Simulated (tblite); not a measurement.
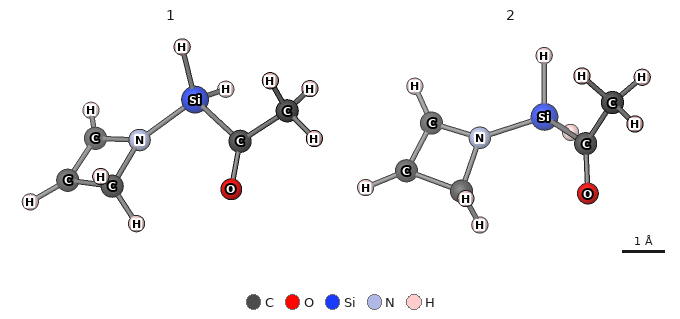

Two geometries of C$_{5}$H$_{9}$NOSi, drawn at one scale. One is the start of a relaxation, the other its converged end. The picture is a ball-and-stick view, seen from a free direction.

The calculation used GFN2-xTB geometry optimisation, gas phase in tblite. 

Which one is relaxed?

Answer. Structure 1 is the relaxed one. After 137 geometry steps the energy has fallen by 0.582 eV. The largest move after the best rigid fit is that of an H atom, 1.12 Å. By element the largest moves are H 1.12 Å, C 0.61 Å, Si 0.56 Å, O 0.44 Å, N 0.06 Å. Among the contacts that change: C–N 1.298 → 1.394 Å, N–Si 1.653 → 1.704 Å, C–N 1.433 → 1.476 Å, H–Si 1.499 → 1.466 Å. Among the angles between lasting bonds that change: Si–N–C 124.7° → 134.7°, C–Si–N 114.4° → 105.7°, N–C–H 134.5° → 125.9°. Among other motions, torsion angles change about C–Si by about 45°.

Cost: the GFN2-xTB geometry optimisation behind this (17 atoms in its input) took 1.6 s of wall time on one thread of Arm Neoverse N1, with a peak memory of 0.18 GiB. The host was shared with other jobs.
